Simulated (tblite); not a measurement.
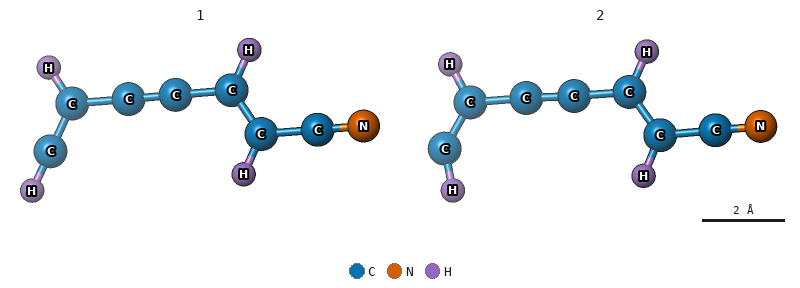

Two geometries of C₇H₄N (multiplicity 2), drawn at one scale. One is the start of a relaxation, the other its converged end. A ball-and-stick model, seen at a tilt.

All numbers below come from GFN2-xTB geometry optimisation, gas phase in tblite 0.8.0. 

Q: Which one is relaxed?

A: Structure 2 is the relaxed one. After 63 geometry steps the energy has fallen by 22.2 kJ/mol. The atom that moves furthest after the best rigid fit is an H atom (0.52 Å). By element the largest moves are H 0.52 Å, C 0.16 Å, N 0.07 Å. Near-neighbour distances that change, for instance: C–C 1.425 → 1.402 Å, C–C 1.190 → 1.210 Å, C–N 1.165 → 1.148 Å, C–C 1.431 → 1.416 Å. Among the angles between lasting bonds that change: C–C–H 179.3° → 138.8°, C–C–C 117.9° → 122.9°, C–C–H 120.2° → 115.3°.

Time and hardware: the GFN2-xTB geometry optimisation behind this (12 atoms in its input) needed 0.24 s of wall time on one thread of Arm Neoverse V2, with a peak memory of 0.18 GiB. The host was shared with other jobs, which can slow a run.
